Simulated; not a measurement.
# SiGeC2: a trial structure relaxed, part 2 of 3

Where does this trial cell of SiGeC2 go when cell and atoms are let free?

DFT PBE, scalar-relativistic, plane waves, PAW. Earlier steps stand in the parts before.

### Step 3. A loose first relaxation

File input.yaml:

```yaml
crystal:
  lattice:
    - [3.48985448, 0.0, 0.0]
    - [0.0, 3.48985448, 0.0]
    - [0.0, 0.0, 4.93539953]
  atoms:
    - { symbol: Si, position: [0.5, 0.5, 0.5] }
    - { symbol: Ge, position: [0.0, 0.0, 0.0] }
    - { symbol: C, position: [0.5, 0.0, 0.25] }
    - { symbol: C, position: [0.0, 0.5, 0.75] }
basis:
  ecutwfc: 420
kpoints:
  mp_grid: { grid: [6, 6, 4] }
hamiltonian:
  xc: pbe
scf:
  occupations: { method: gaussian, width: 0.1 }
  lower_state_search: "off"
output:
  forces: true
  stress: true
  eigenvalues: true
relax:
  adjacent_minimum: "off"
  f_tol: 0.04
  max_steps: 70
  cell: { stress_tol: 0.4 }
```

On the command line:

```console
dft run input.yaml --threads 1 --pin off --max-ram 2560MiB --backend cpu --events-out ev --progress --plain --runs-dir out
```

The log of the run:

```text
Warning: RAYON_NUM_THREADS=1 ignored (pool sized by the plan → 1); use --threads N
Engine: dft, aarch64-unknown-linux-gnu
Pseudopotentials: kind: paw
Pseudopotential: Si, paw, valence charge 4, recommended cutoff 420 eV (normal), Si.paw
Pseudopotential: Ge, paw, valence charge 14, recommended cutoff 420 eV (normal), Ge.paw
Pseudopotential: C, paw, valence charge 4, recommended cutoff 420 eV (normal), C.paw
Functional definition: PBE
  parameter kappa = 0.804
  parameter beta = 0.06672455060314922
  exchange = pbe_x(kappa = kappa, mu = beta*pi^2/3)
  correlation = pbe_c(beta = beta)
Crystal: 4 atoms, lattice volume = 60.109 Å³
Basis set: ecut = 420 eV, 1197 PW (Γ), exchange–correlation on 48×48×72 points (8 copies of the dense FFT grid, shifted against one another)
Bands: 17, of which v1, the nominal top of the filled ones, is band 13 counted from 1 (12 counted from 0)
Symmetry: 8 space group operations
Space group: P-4m2 (ITA 115), of the structure as read, at distance tolerance 3.9e-5 Å
k-points: 30 of 144 (time reversal used)
Non-local potential: Si, projectors of the file, l = 0: 2, l = 1: 2, l = 2: 2
Non-local potential: Ge, projectors of the file, l = 0: 2, l = 1: 2, l = 2: 3, l = 3: 1
Non-local potential: C, projectors of the file, l = 0: 2, l = 1: 2, l = 2: 1
PAW form: soft (Blöchl's): semilocal exchange-correlation on the pseudo side does not see the compensation charge
PAW one-centre angular grid: Si, 110 points (default); XC on 64 Gauss nodes
PAW one-centre angular grid: Ge, 590 points (default); XC on 64 Gauss nodes
PAW one-centre angular grid: C, 110 points (default); XC on 64 Gauss nodes
Initial density: superposition of atomic densities (neutral atoms: chi_scale 0, normalization atom), corrected by the library's trained network
Initial wavefunctions: pseudopotential atomic-orbital guess
Functional: x = pbe(κ = 0.804, μ = 0.2195149727645171), c = pbe(β = 0.06672455060314922)
SCF iter   1: F=—  HF=-5430.332873 eV  |F-HF|=—  |Δ(HF+E_count)|=         —  Δρ=3.50e-3  dr2=1.08e-2  ethr=1.77e-3  ⟨swp⟩=5.0  Hψ=2578  notcnv=0
preconditioner: auto → none  [insulator: Δε(μ)=1.551 eV  Ē_g=16.681 eV  σ=0.100 eV  W_gap=1.00  n_scr=14 (ndim 8)  ℏωp=24.4 eV  f_vac=0.000  D(μ)=0.00/eV (n_scr^D=0)  ε∞_Penn≈3.1]
SCF iter   2: F=—  HF=-5430.330873 eV  |F-HF|=—  |Δ(HF+E_count)|=   2.00e-3  Δρ=1.03e-3  dr2=5.03e-4  ethr=4.16e-5  ⟨swp⟩=2.2  Hψ=1118  notcnv=0
SCF iter   3: F=—  HF=-5430.330992 eV  |F-HF|=—  |Δ(HF+E_count)|=   1.20e-4  Δρ=3.87e-4  dr2=6.48e-5  ethr=1.93e-6  ⟨swp⟩=3.0  Hψ=888  notcnv=0
SCF iter   4: F=—  HF=-5430.331110 eV  |F-HF|=—  |Δ(HF+E_count)|=   1.18e-4  Δρ=1.07e-4  dr2=5.09e-6  ethr=2.49e-7  ⟨swp⟩=2.0  Hψ=865  notcnv=0
SCF iter   5: F=—  HF=-5430.331114 eV  |F-HF|=—  |Δ(HF+E_count)|=   3.75e-6  Δρ=1.97e-5  dr2=1.54e-7  ethr=1.96e-8  ⟨swp⟩=2.0  Hψ=900  notcnv=0
SCF iter   6: F=-5430.331114 eV  HF=-5430.331114 eV  |F-HF|=8.92e-9  |Δ(HF+E_count)|=   1.87e-7  Δρ=5.93e-6  dr2=1.93e-8  ethr=3.85e-10  ⟨swp⟩=5.1  Hψ=2211  notcnv=0
SCF 1 converged in 6 iterations: F = -5430.331114 eV  dr2 = 1.93e-8
relax step   1: F+E_penalty+E_count = -5430.33111399 eV  Δ(F+E_penalty+E_count) = +0.000e0 eV  max|allowed force component| = 9.803e-1 eV/Å  Δτ_max = 0.0000 Å  P = -29.188 GPa  Ω = 60.109 Å³  (6 SCF iters, dr2 threshold 1.00e-7 eV, accepted)
Crystal: 4 atoms, lattice volume = 51.808 Å³
Basis set: ecut = 420 eV, 1023 PW (Γ), exchange–correlation on 48×48×72 points (8 copies of the dense FFT grid, shifted against one another)
Initial density: handed on by an earlier stage of this run
Initial wavefunctions: those handed on with the density
iter 1 solved again at ethr=1.79e-3 eV; its pass at ethr=3.10e-3 eV (dr2=4.66e-1 eV) is discarded
SCF iter   1: F=—  HF=-5431.840435 eV  |F-HF|=—  |Δ(HF+E_count)|=         —  Δρ=2.59e-2  dr2=4.72e-1  ethr=1.79e-3  ⟨swp⟩=1.0  Hψ=3124  notcnv=0
preconditioner: auto → none  [insulator: Δε(μ)=1.922 eV  Ē_g=17.518 eV  σ=0.100 eV  W_gap=1.00  n_scr=14 (ndim 8)  ℏωp=26.3 eV  f_vac=0.000  D(μ)=0.00/eV (n_scr^D=0)  ε∞_Penn≈3.3]
SCF iter   2: F=—  HF=-5431.711046 eV  |F-HF|=—  |Δ(HF+E_count)|=   1.29e-1  Δρ=5.02e-3  dr2=1.35e-2  ethr=1.79e-3  ⟨swp⟩=2.0  Hψ=816  notcnv=0
SCF iter   3: F=—  HF=-5431.709413 eV  |F-HF|=—  |Δ(HF+E_count)|=   1.63e-3  Δρ=1.61e-3  dr2=9.85e-4  ethr=5.21e-5  ⟨swp⟩=2.4  Hψ=765  notcnv=0
SCF iter   4: F=—  HF=-5431.709694 eV  |F-HF|=—  |Δ(HF+E_count)|=   2.81e-4  Δρ=3.70e-4  dr2=1.02e-4  ethr=3.79e-6  ⟨swp⟩=2.9  Hψ=900  notcnv=0
SCF iter   5: F=—  HF=-5431.709679 eV  |F-HF|=—  |Δ(HF+E_count)|=   1.48e-5  Δρ=8.60e-5  dr2=1.98e-6  ethr=3.93e-7  ⟨swp⟩=2.0  Hψ=900  notcnv=0
SCF iter   6: F=-5431.709682 eV  HF=-5431.709682 eV  |F-HF|=4.49e-8  |Δ(HF+E_count)|=   2.56e-6  Δρ=1.06e-5  dr2=3.98e-8  ethr=1.54e-9  ⟨swp⟩=6.3  Hψ=2398  notcnv=0
SCF 2 converged in 6 iterations: F = -5431.709682 eV  dr2 = 3.98e-8
relax step   2: F+E_penalty+E_count = -5431.70968182 eV  Δ(F+E_penalty+E_count) = -1.379e0 eV  max|allowed force component| = 5.526e-1 eV/Å  Δτ_max = 0.0422 Å  P = -19.242 GPa  Ω = 51.808 Å³  energy of the carried Pulay correction = +9.604e-3 eV  (6 SCF iters, dr2 threshold 4.00e-7 eV, accepted)
Crystal: 4 atoms, lattice volume = 44.295 Å³
Basis set: ecut = 420 eV, 855 PW (Γ), exchange–correlation on 48×48×72 points (8 copies of the dense FFT grid, shifted against one another)
iter 1 solved again at ethr=2.45e-3 eV; its pass at ethr=3.10e-3 eV (dr2=6.38e-1 eV) is discarded
SCF iter   1: F=—  HF=-5432.346192 eV  |F-HF|=—  |Δ(HF+E_count)|=         —  Δρ=3.34e-2  dr2=6.43e-1  ethr=2.45e-3  ⟨swp⟩=1.0  Hψ=3067  notcnv=0
preconditioner: auto → none  [insulator: Δε(μ)=1.879 eV  Ē_g=18.482 eV  σ=0.100 eV  W_gap=1.00  n_scr=14 (ndim 8)  ℏωp=28.4 eV  f_vac=0.000  D(μ)=0.00/eV (n_scr^D=0)  ε∞_Penn≈3.4]
SCF iter   2: F=—  HF=-5432.169931 eV  |F-HF|=—  |Δ(HF+E_count)|=   1.76e-1  Δρ=1.05e-2  dr2=5.52e-2  ethr=2.45e-3  ⟨swp⟩=2.3  Hψ=887  notcnv=0
SCF iter   3: F=—  HF=-5432.153720 eV  |F-HF|=—  |Δ(HF+E_count)|=   1.62e-2  Δρ=3.12e-3  dr2=3.42e-3  ethr=2.12e-4  ⟨swp⟩=2.9  Hψ=1185  notcnv=0
SCF iter   4: F=—  HF=-5432.153800 eV  |F-HF|=—  |Δ(HF+E_count)|=   8.01e-5  Δρ=9.14e-4  dr2=4.65e-4  ethr=1.32e-5  ⟨swp⟩=3.0  Hψ=917  notcnv=0
SCF iter   5: F=—  HF=-5432.153761 eV  |F-HF|=—  |Δ(HF+E_count)|=   3.92e-5  Δρ=2.08e-4  dr2=9.87e-6  ethr=1.79e-6  ⟨swp⟩=2.0  Hψ=882  notcnv=0
SCF iter   6: F=—  HF=-5432.153747 eV  |F-HF|=—  |Δ(HF+E_count)|=   1.37e-5  Δρ=7.32e-5  dr2=1.32e-6  ethr=3.80e-8  ⟨swp⟩=2.5  Hψ=828  notcnv=0
SCF iter   7: F=-5432.153749 eV  HF=-5432.153749 eV  |F-HF|=3.32e-8  |Δ(HF+E_count)|=   1.51e-6  Δρ=9.51e-6  dr2=1.90e-8  ethr=1.54e-9  ⟨swp⟩=6.4  Hψ=2346  notcnv=0
SCF 3 converged in 7 iterations: F = -5432.153749 eV  dr2 = 1.90e-8
relax step   3: F+E_penalty+E_count = -5432.15374889 eV  Δ(F+E_penalty+E_count) = -4.441e-1 eV  max|allowed force component| = 2.455e-1 eV/Å  Δτ_max = 0.0390 Å  P = +4.821 GPa  Ω = 44.295 Å³  energy of the carried Pulay correction = +1.962e-2 eV  (7 SCF iters, dr2 threshold 4.00e-7 eV, accepted)
Crystal: 4 atoms, lattice volume = 45.410 Å³
Basis set: ecut = 420 eV, 903 PW (Γ), exchange–correlation on 48×48×72 points (8 copies of the dense FFT grid, shifted against one another)
iter 1 solved again at ethr=1.11e-4 eV; its pass at ethr=3.10e-3 eV (dr2=2.88e-2 eV) is discarded
SCF iter   1: F=—  HF=-5432.173102 eV  |F-HF|=—  |Δ(HF+E_count)|=         —  Δρ=6.74e-3  dr2=2.90e-2  ethr=1.11e-4  ⟨swp⟩=1.0  Hψ=3084  notcnv=0
preconditioner: auto → none  [insulator: Δε(μ)=1.494 eV  Ē_g=18.411 eV  σ=0.100 eV  W_gap=1.00  n_scr=14 (ndim 8)  ℏωp=28.1 eV  f_vac=0.000  D(μ)=0.00/eV (n_scr^D=0)  ε∞_Penn≈3.3]
SCF iter   2: F=—  HF=-5432.165148 eV  |F-HF|=—  |Δ(HF+E_count)|=   7.95e-3  Δρ=2.25e-3  dr2=2.94e-3  ethr=1.11e-4  ⟨swp⟩=2.0  Hψ=839  notcnv=0
SCF iter   3: F=—  HF=-5432.164312 eV  |F-HF|=—  |Δ(HF+E_count)|=   8.36e-4  Δρ=9.11e-4  dr2=2.20e-4  ethr=1.13e-5  ⟨swp⟩=3.0  Hψ=893  notcnv=0
SCF iter   4: F=—  HF=-5432.164293 eV  |F-HF|=—  |Δ(HF+E_count)|=   1.98e-5  Δρ=2.31e-4  dr2=1.39e-5  ethr=8.45e-7  ⟨swp⟩=2.1  Hψ=904  notcnv=0
SCF iter   5: F=—  HF=-5432.164292 eV  |F-HF|=—  |Δ(HF+E_count)|=   2.24e-7  Δρ=5.42e-5  dr2=5.44e-7  ethr=5.33e-8  ⟨swp⟩=2.0  Hψ=882  notcnv=0
SCF iter   6: F=-5432.164293 eV  HF=-5432.164293 eV  |F-HF|=6.07e-8  |Δ(HF+E_count)|=   5.21e-7  Δρ=9.38e-6  dr2=7.57e-8  ethr=1.54e-9  ⟨swp⟩=5.0  Hψ=2171  notcnv=0
SCF 4 converged in 6 iterations: F = -5432.164293 eV  dr2 = 7.57e-8
relax step   4: F+E_penalty+E_count = -5432.16429284 eV  Δ(F+E_penalty+E_count) = -1.054e-2 eV  max|allowed force component| = 3.281e-1 eV/Å  Δτ_max = 0.0230 Å  P = -0.225 GPa  Ω = 45.410 Å³  energy of the carried Pulay correction = +1.804e-2 eV  (6 SCF iters, dr2 threshold 4.00e-7 eV, accepted)
Crystal: 4 atoms, lattice volume = 45.479 Å³
iter 1 solved again at ethr=1.10e-5 eV; its pass at ethr=3.10e-3 eV (dr2=2.86e-3 eV) is discarded
SCF iter   1: F=—  HF=-5432.170705 eV  |F-HF|=—  |Δ(HF+E_count)|=         —  Δρ=2.37e-3  dr2=3.14e-3  ethr=1.10e-5  ⟨swp⟩=2.2  Hψ=2950  notcnv=0
preconditioner: auto → none  [insulator: Δε(μ)=1.489 eV  Ē_g=18.358 eV  σ=0.100 eV  W_gap=1.00  n_scr=14 (ndim 8)  ℏωp=28.1 eV  f_vac=0.000  D(μ)=0.00/eV (n_scr^D=0)  ε∞_Penn≈3.3]
SCF iter   2: F=—  HF=-5432.169851 eV  |F-HF|=—  |Δ(HF+E_count)|=   8.55e-4  Δρ=8.09e-4  dr2=3.43e-4  ethr=1.10e-5  ⟨swp⟩=2.0  Hψ=687  notcnv=0
SCF iter   3: F=—  HF=-5432.169764 eV  |F-HF|=—  |Δ(HF+E_count)|=   8.68e-5  Δρ=4.48e-4  dr2=4.14e-5  ethr=1.32e-6  ⟨swp⟩=2.1  Hψ=714  notcnv=0
SCF iter   4: F=—  HF=-5432.169770 eV  |F-HF|=—  |Δ(HF+E_count)|=   5.96e-6  Δρ=1.46e-4  dr2=5.73e-6  ethr=1.59e-7  ⟨swp⟩=2.0  Hψ=893  notcnv=0
SCF iter   5: F=-5432.169769 eV  HF=-5432.169769 eV  |F-HF|=1.02e-7  |Δ(HF+E_count)|=   1.05e-6  Δρ=4.01e-5  dr2=2.35e-7  ethr=1.54e-9  ⟨swp⟩=3.0  Hψ=2091  notcnv=0
SCF 5 converged in 5 iterations: F = -5432.169769 eV  dr2 = 2.35e-7
relax step   5: F+E_penalty+E_count = -5432.16976879 eV  Δ(F+E_penalty+E_count) = -5.476e-3 eV  max|allowed force component| = 3.542e-2 eV/Å  Δτ_max = 0.0148 Å  P = -0.495 GPa  Ω = 45.479 Å³  energy of the carried Pulay correction = +1.795e-2 eV  (5 SCF iters, dr2 threshold 4.00e-7 eV, accepted)
Crystal: 4 atoms, lattice volume = 45.362 Å³
iter 1 solved again at ethr=8.53e-7 eV; its pass at ethr=3.10e-3 eV (dr2=2.22e-4 eV) is discarded
SCF iter   1: F=—  HF=-5432.170383 eV  |F-HF|=—  |Δ(HF+E_count)|=         —  Δρ=6.45e-4  dr2=2.25e-4  ethr=8.53e-7  ⟨swp⟩=2.1  Hψ=2886  notcnv=0
preconditioner: auto → none  [insulator: Δε(μ)=1.514 eV  Ē_g=18.383 eV  σ=0.100 eV  W_gap=1.00  n_scr=14 (ndim 8)  ℏωp=28.1 eV  f_vac=0.000  D(μ)=0.00/eV (n_scr^D=0)  ε∞_Penn≈3.3]
SCF iter   2: F=—  HF=-5432.170306 eV  |F-HF|=—  |Δ(HF+E_count)|=   7.70e-5  Δρ=2.03e-4  dr2=1.70e-5  ethr=8.53e-7  ⟨swp⟩=2.0  Hψ=739  notcnv=0
SCF iter   3: F=—  HF=-5432.170302 eV  |F-HF|=—  |Δ(HF+E_count)|=   3.85e-6  Δρ=7.12e-5  dr2=1.75e-6  ethr=6.55e-8  ⟨swp⟩=2.0  Hψ=717  notcnv=0
SCF iter   4: F=-5432.170302 eV  HF=-5432.170302 eV  |F-HF|=1.77e-7  |Δ(HF+E_count)|=   3.27e-7  Δρ=2.08e-5  dr2=2.43e-7  ethr=1.54e-9  ⟨swp⟩=5.8  Hψ=2309  notcnv=0
SCF 6 converged in 4 iterations: F = -5432.170302 eV  dr2 = 2.43e-7
relax step   6: F+E_penalty+E_count = -5432.17030190 eV  Δ(F+E_penalty+E_count) = -5.331e-4 eV  max|allowed force component| = 6.165e-3 eV/Å  Δτ_max = 0.0011 Å  P = -0.011 GPa  Ω = 45.362 Å³  energy of the carried Pulay correction = +1.811e-2 eV  (4 SCF iters, dr2 threshold 4.00e-7 eV, accepted)
Basis set: ecut = 420 eV, 903 PW (Γ), exchange–correlation on 48×48×60 points (8 copies of the dense FFT grid, shifted against one another)
Initial wavefunctions: pseudopotential atomic-orbital guess (no wavefunctions were taken with the density)
iter 1 solved again at ethr=2.58e-7 eV; its pass at ethr=3.10e-3 eV (dr2=6.72e-5 eV) is discarded
SCF iter   1: F=—  HF=-5432.163428 eV  |F-HF|=—  |Δ(HF+E_count)|=         —  Δρ=4.86e-4  dr2=1.54e-5  ethr=2.58e-7  ⟨swp⟩=2.1  Hψ=3797  notcnv=0
preconditioner: auto → none  [insulator: Δε(μ)=1.506 eV  Ē_g=18.384 eV  σ=0.100 eV  W_gap=1.00  n_scr=14 (ndim 8)  ℏωp=28.1 eV  f_vac=0.000  D(μ)=0.00/eV (n_scr^D=0)  ε∞_Penn≈3.3]
SCF iter   2: F=—  HF=-5432.163487 eV  |F-HF|=—  |Δ(HF+E_count)|=   5.88e-5  Δρ=2.54e-4  dr2=5.70e-6  ethr=5.93e-8  ⟨swp⟩=2.0  Hψ=900  notcnv=0
SCF iter   3: F=—  HF=-5432.163496 eV  |F-HF|=—  |Δ(HF+E_count)|=   9.33e-6  Δρ=8.68e-5  dr2=1.30e-6  ethr=2.19e-8  ⟨swp⟩=2.2  Hψ=816  notcnv=0
SCF iter   4: F=—  HF=-5432.163498 eV  |F-HF|=—  |Δ(HF+E_count)|=   2.38e-6  Δρ=1.29e-5  dr2=3.33e-8  ethr=5.00e-9  ⟨swp⟩=2.0  Hψ=880  notcnv=0
SCF iter   5: F=-5432.163499 eV  HF=-5432.163498 eV  |F-HF|=1.65e-9  |Δ(HF+E_count)|=   2.90e-8  Δρ=3.90e-6  dr2=2.31e-9  ethr=9.85e-12  ⟨swp⟩=3.0  Hψ=2054  notcnv=0
SCF 7 converged in 5 iterations: F = -5432.163499 eV  dr2 = 2.31e-9
relax step   7: F+E_penalty+E_count = -5432.16349850 eV  Δ(F+E_penalty+E_count) = +6.803e-3 eV  max|allowed force component| = 5.356e-3 eV/Å  Δτ_max = 0.0000 Å  P = -0.215 GPa  Ω = 45.362 Å³  stress off target by 2.31e-1 GPa  SCF on the basis re-selected at this cell (its energy is not comparable with the rows above)  (5 SCF iters)
basis re-selected at this cell: Δ(F+E_penalty+E_count) = +6.803e-3 eV, ΔP = -0.204 GPa vs the last step (what re-selecting the basis moved, of the pressure what is left beyond the Pulay correction that the steps carried, after the strain that the cell walked since its last selection, with what the two solves' SCF thresholds leave and, on support functions, any second-order correction that the steps lacked; it is no measure of the basis error at this ecutwfc). The dense FFT grid was sized anew with the basis: this SCF ran on 24×24×30 points, the steps before it on 24×24×36, so part of this shift can come from that change (see relax.cell in the input reference). This SCF's stress stands 2.31e-1 GPa from its target on what of the cell is left free (relax.cell.stress_tol is 4.00e-1 GPa) and its largest allowed force component is 5.36e-3 eV/Å (relax.f_tol is 4.00e-2 eV/Å): within both
SCF converged after 5 iterations
Free energy (F): -5432.163499 eV
Harris-Foulkes:  -5432.163498 eV  (|F-HF|=1.65e-9)
Internal energy: -5432.163499 eV  (E = F + TS)
E sigma→0 (E₀):  -5432.163499 eV
Fermi energy:    10.961719 eV
--- Per-component energies (eV) ---
  E_band       = -70.886742
  E_kinetic    = 335.217749
  E_local      = -2653.965740  (includes V_loc(G=0)·N_el)
  E_nonlocal   = 499.672209
  E_hartree    = 1157.210414
  E_xc         = -228.820547
  E_vxc        = -233.334226  (∫ρ·V_xc dr)
  E_paw        = -2733.493113  (= ΣΔE_a)
  E_vpaw       = -332.896918  (= ΣTr[D̂ρ^β])
  E_aug_tail   = 0.000223  (compensation charges beyond the density's cutoff)
  E_ewald      = -1807.984694
  E_smearing   = -0.000000  (= −TS)
  E_closure    = -0.000000  (closes the sum)
  Σ components = -5432.163499   (vs F -5432.163499, Δ=0.00e0)
--- Forces (eV/Å), atoms counted from 1 ---
  atom   1  Si     0.00000000    -0.00000000     0.00000000
  atom   2  Ge     0.00000000    -0.00000000     0.00000000
  atom   3  C     -0.00000000     0.00000000    -0.00535564
  atom   4  C     -0.00000000     0.00000000     0.00535564
  max |Σ_I F_I| component: 5.55e-17 eV/Å
--- Stress (GPa, compression-positive) ---
       -0.231236       0.000000      -0.000000
        0.000000      -0.231236       0.000000
       -0.000000       0.000000      -0.181716
  P = ⅓ Tr σ = -0.2147 GPa (-2.147 kbar)
--- Band table (eV; the first three rows and the last of 30) ---
  k-point 0: bands = ["-13.8235", "-13.7358", "-13.7358", "-13.7084", "-13.6888", "-5.1843", "-0.2094", "1.9702", "6.7817", "6.7817", "9.8811", "10.2083", "10.2083", "12.0681", "13.8060", "14.7835", "16.8155"]
  k-point 1: bands = ["-13.8236", "-13.7362", "-13.7362", "-13.7071", "-13.6888", "-4.7934", "-1.8270", "3.8972", "7.1179", "7.1179", "8.8428", "9.4699", "9.4699", "12.3489", "14.4481", "15.6382", "15.8673"]
  k-point 2: bands = ["-13.8236", "-13.7365", "-13.7365", "-13.7058", "-13.6888", "-3.7235", "-3.5530", "6.1791", "6.9374", "7.8404", "7.8404", "8.4131", "8.4131", "13.4345", "14.2158", "15.6498", "15.9912"]
  k-point 29: bands = ["-13.7697", "-13.7697", "-13.7330", "-13.7022", "-13.6725", "0.0038", "0.0038", "2.2537", "2.7154", "5.1963", "5.4720", "5.4720", "5.4888", "15.5038", "15.5038", "17.5051", "18.9486"]
--- Relaxed structure (6 steps of the walk, 6 accepted, 1 SCFs on fresh bases) ---
  F+E_penalty+E_count = -5432.16349850 eV   max|allowed force component| = 5.356e-3 eV/Å   (the final SCF, on the basis selected at the relaxed cell)
  cell:  # Å, volume = 45.3624 Å³
    - [3.1799806054834696, -9.865898986639674e-34, -1.6979706686028883e-17]
    - [1.072380324634747e-33, 3.17998060548347, -1.715808519415595e-33]
    - [-2.401293144972762e-17, -2.4265196754833526e-33, 4.485873056818117]
  atoms:
    - { symbol: Si, position: [0.5, 0.5, 0.5] }
    - { symbol: Ge, position: [1.5262527515032515e-34, 1.6280029349368016e-33, 2.9267082624421835e-34] }
    - { symbol: C, position: [0.5, -1.1313240734306588e-33, 0.26457575735301053] }
    - { symbol: C, position: [5.721321667559987e-19, 0.5, 0.7354242426469894] }
```

It took 23 s on 1 thread of Arm Neoverse V1, shared host; peak memory 0.35 GiB.

The steps of the relaxation:

| step | E - E(step 1) (eV/cell) | largest force component (eV/Å) | pressure (GPa) | volume (Å³) |
| --- | --- | --- | --- | --- |
| 1 | 0.0000 | 0.9803 | -29.19 | 60.11 |
| 2 | -1.3786 | 0.5526 | -19.24 | 51.81 |
| 3 | -1.8226 | 0.2455 | 4.82 | 44.29 |
| 4 | -1.8332 | 0.3281 | -0.23 | 45.41 |
| 5 | -1.8387 | 0.0354 | -0.50 | 45.48 |
| 6 | -1.8392 | 0.0062 | -0.01 | 45.36 |
| 7 | -1.8324 | 0.0054 | -0.21 | 45.36 |

Step 1 is the start. Step 7 repeats the geometry before it on a plane-wave basis chosen anew for that cell, so its energy need not be comparable with the rows above.

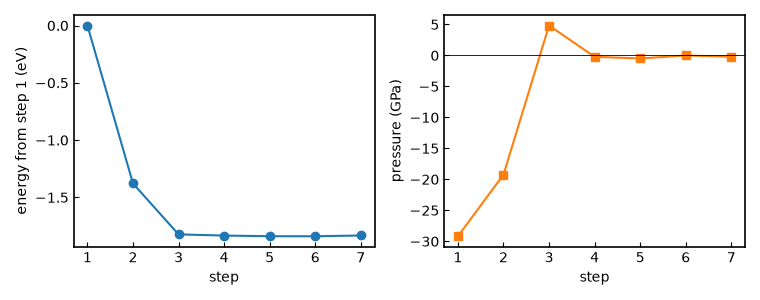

Energy and pressure along the relaxation.

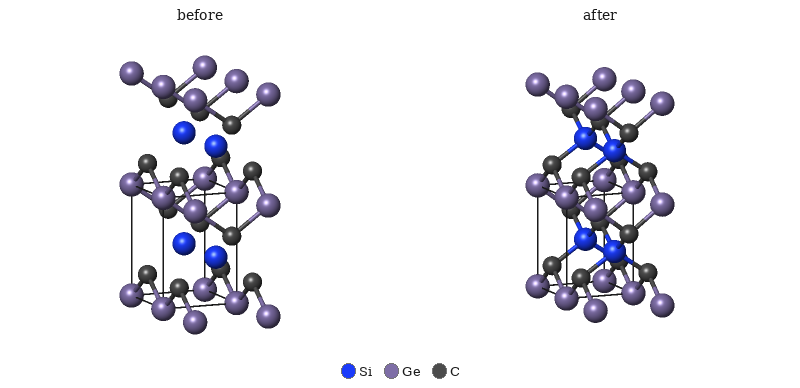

The structure before (left) and after (right) the relaxation, drawn at the same scale.

|  | before | after | change |
| --- | --- | --- | --- |
| a (Å) | 3.490 | 3.180 | -8.9 % |
| b (Å) | 3.490 | 3.180 | -8.9 % |
| c (Å) | 4.935 | 4.486 | -9.1 % |
| volume (Å³/atom) | 15.03 | 11.34 | -24.5 % |
| shortest distance (Å) | 2.137 | 1.909 | -10.7 % |
| space group (0.01 Å) | P-4m2 | P-4m2 | same |

Forces and stress were held to the start's 8 operations: a distortion of lower symmetry was not tested.

(Continued in part 3 of 3.)
